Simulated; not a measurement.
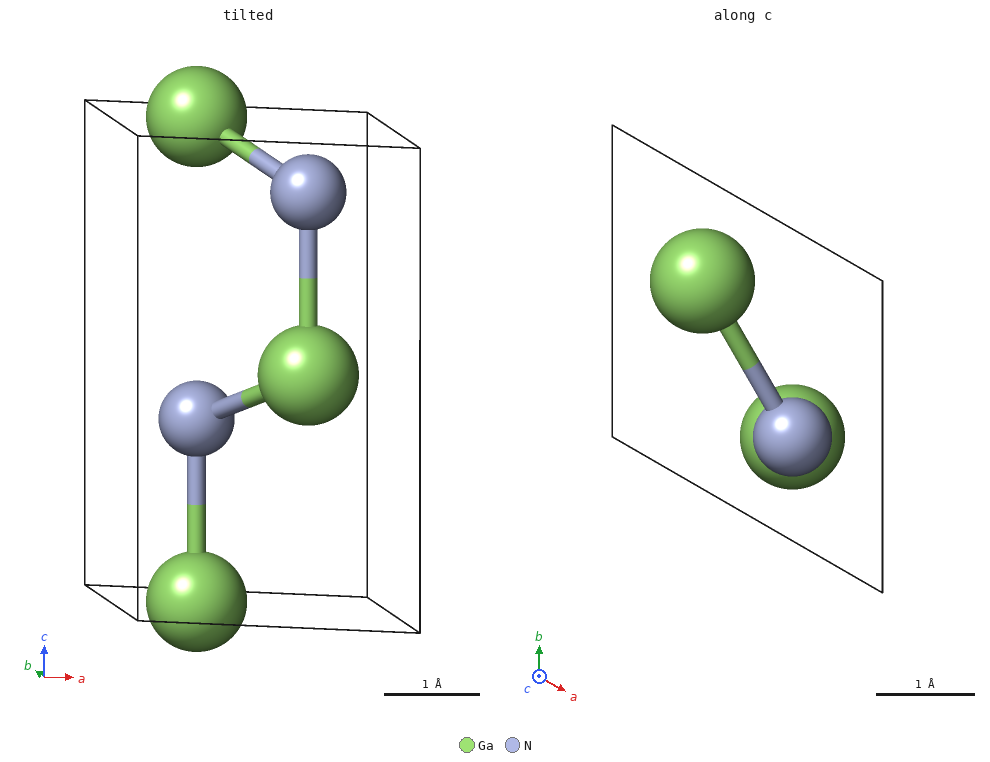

Ball-and-stick representation of a periodic structure, projected slightly off an axis and along the c axis. The parallelepiped is the conventional unit cell.

GaN, space group P6_3mc (No. 186), a = 3.18 Å, b = 3.18 Å, c = 5.18 Å, α = 90.00°, β = 90.00°, γ = 120.00°.

The calculation: unnamed code, DFT, r2SCAN, plane waves, PAW, with plane waves up to 500 eV, a 9×9×4 grid in reciprocal space, no spin polarisation.

> Is it conducting or gapped at this level?

A semiconductor at this level, with a gap of 2.35 eV, direct.

> What is the mean of the ε∞ tensor's diagonal?

ε∞ averages 5.4.

The model was built from a structure type filled with these elements by a generator (whether the compound takes this form wasn't checked). Earlier steps of the study may have refined or changed the cell and positions. An electronic-structure calculation with the program was run on it.

The run behind this (4 atoms in its input) took 99 s of wall time on 2 threads of AMD EPYC 7R13 (Zen 3), with a peak memory of 1.3 GiB. The host was shared, so the time is rough. The program was a development build.
